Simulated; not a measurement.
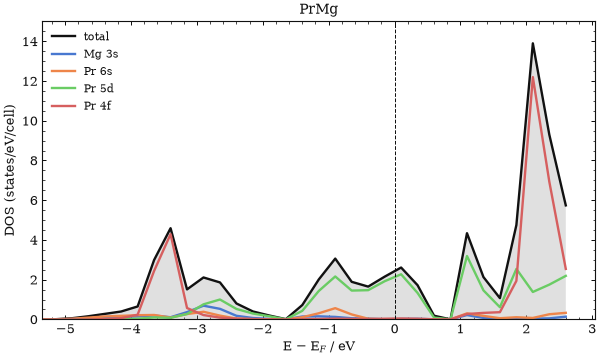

Density of states. Energies are counted from the Fermi level. The partial curves are projected on Löwdin-orthogonalised atomic shells.

System: PrMg (defect cell), 2 atoms in the cell.

```yaml
crystal:
  lattice:
    - [3.94895, 0.00981, 0.02262]
    - [0.00981, 3.88722, -0.00455]
    - [0.02262, -0.00455, 3.87400]
  atoms:
    - { symbol: Mg, position: [0.01179, 0.96593, 0.00433] }
    - { symbol: Pr, position: [0.52047, 0.48095, 0.45030] }
```

Level of theory: DFT with r2SCAN, PAW plane waves, Ueff = 5.6 eV on Pr f, no spin polarisation, 5×5×5 k mesh.

**Metal or insulator, and how many states lie at the Fermi level?**

It is a metal. The density of states at the Fermi level is about 2.4 per eV and cell (mean within 0.25 eV), or 1.2 per atom.

**Which states dominate at the Fermi level?**

By projected weight, the states within 0.3 eV of the Fermi level are Pr 5d almost alone.

**Where is the tallest peak in the window, and which states make it?**

The tallest peak in the window is at 2.1 eV; by projected weight it is Pr 4f (90 %).

The open f shell carries no moment in this run, so this isn't likely the ground state. This magnetic state lies 989 meV an atom above the lowest one found. The atoms aren't at rest in this cell (largest force 0.7 eV/Å), so the relaxed material can differ. Spin-orbit coupling is left out, which matters for Pr.

Timing: the run behind this (2 atoms in its input) took 39 s of wall time on one thread (processor not recorded). The program was a development build.
